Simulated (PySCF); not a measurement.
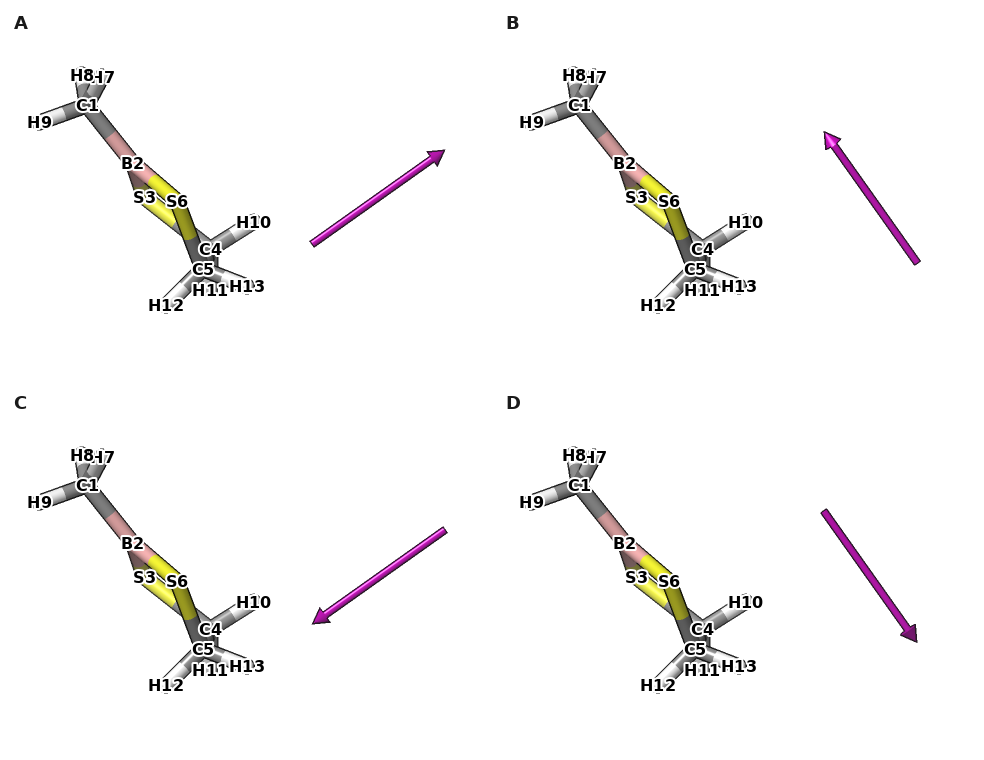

The same molecule four times, each with an arrow. Computed geometry: GFN2-xTB optimisation. No frequency run is at hand to confirm it as a minimum. Properties computed with PBE0/def2-SVPD, gas phase (PySCF 2.14.0).

Question: Which arrow points along the dipole moment, from the negative to the positive end?

Answer: D. The dipole moment is 1.59 D; it points from the side of H7, H8, H9 to the side of H11, H13 (the outermost atoms at the two ends).

The geometry is semi-empirical. Around B such bond lengths and angles can be off by a tenth of an ångström or more and by several degrees, and values that hang on the shape move with them.

The TDDFT PBE0/def2-SVPD run behind this (13 atoms in its input) took 30 s on one thread (processor not recorded).
